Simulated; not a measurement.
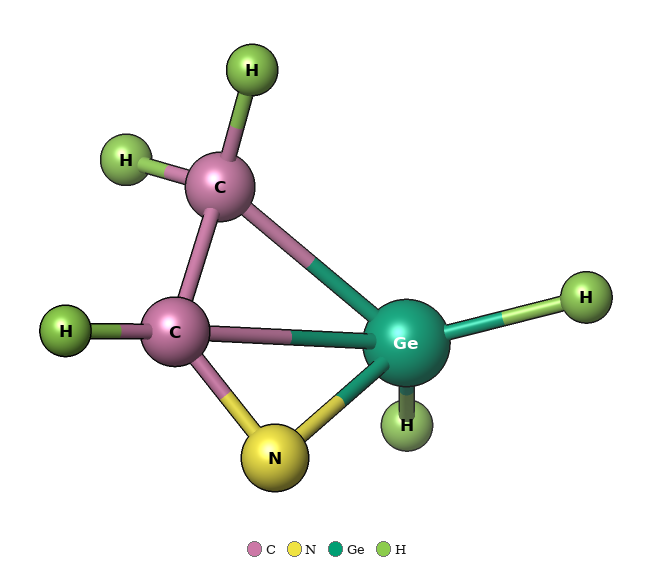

The structure as it stands in the input.

Input file:

```yaml
crystal:
  periodic: [false, false, false]
  atoms:
    - {symbol: C, position_ang: [-0.186793, -0.549715, -1.075063]}
    - {symbol: N, position_ang: [1.035909, -0.182485, -1.141527]}
    - {symbol: Ge, position_ang: [0.903932, 0.560555, 0.613007]}
    - {symbol: C, position_ang: [-0.885366, -0.197111, 0.218468]}
    - {symbol: H, position_ang: [-0.675603, -1.079484, -1.903385]}
    - {symbol: H, position_ang: [1.056471, 2.089143, 0.684061]}
    - {symbol: H, position_ang: [1.776040, -0.127037, 1.676749]}
    - {symbol: H, position_ang: [-1.720495, 0.497355, 0.107037]}
    - {symbol: H, position_ang: [-1.215593, -1.057721, 0.803652]}
basis:
  gaussian: {orbitals: "6-31G*"}
hamiltonian: {xc: {name: revPBE}, dispersion: d3bjatm}
md: {timestep: 1 fs, n_steps: 50, ensemble: nve, temperature: 700, initial_velocities: maxwell_boltzmann, seed: 967}
```

It was started with:

```sh
dft run in.yaml --threads 2 --pin off --events-out ev --progress --plain --max-ram 4352MiB
```

Result (its end):

```
mean field -60148.82779869 eV, -2210.4286512622 hartree, gradient 1.3e-5 eV, S^2 0.000000; 1 other end points of the search recorded, 0 dependent functions left out
the calculation of the forces begins
reference -60148.82784075 eV, -2210.4286528078 hartree; 28, 28 occupied and 62, 62 virtual orbitals, 1089 factors
md step    50: t =    50.00 fs  T =   229.3 K  F+E_penalty+E_count = -60149.27170953 eV  E_kin = 0.207492 eV  conserved = -60149.06421776 eV  (51 SCF iters, 3 dispersion substeps)
Total energy: -60149.27175159 eV, -2210.4449662303 hartree
Atom 0 at    -0.261765    -0.622237    -1.088283 Å, force     4.477686     2.522936    -0.821870 eV/Å
Atom 1 at     1.048530    -0.154994    -1.128372 Å, force    -2.525272    -1.906476    -1.022565 eV/Å
Atom 2 at     0.918932     0.566682     0.618632 Å, force    -0.923995    -0.347895     0.150859 eV/Å
Atom 3 at    -0.902608    -0.208779     0.199339 Å, force    -1.130495     0.489641     0.295899 eV/Å
Atom 4 at    -0.637096    -0.913280    -2.094149 Å, force    -0.473993    -0.474123     0.649195 eV/Å
Atom 5 at     0.968464     2.090771     0.600313 Å, force     0.185090     0.469594     0.162363 eV/Å
Atom 6 at     1.666423    -0.162182     1.752026 Å, force     0.270816     0.068852     0.189915 eV/Å
Atom 7 at    -1.759881     0.520234     0.035710 Å, force     0.568225    -0.744330     0.378907 eV/Å
Atom 8 at    -1.174518    -1.033596     0.871557 Å, force    -0.448062    -0.078200     0.017297 eV/Å
Dipole moment:    -0.340591     0.046263     0.307270 e Å
```

The calculation finished and met its thresholds.

The run behind this (9 atoms in its input) took 85 s of wall time on 2 threads of Arm Neoverse V1. The host was shared, so the time is rough. The program was a development build.
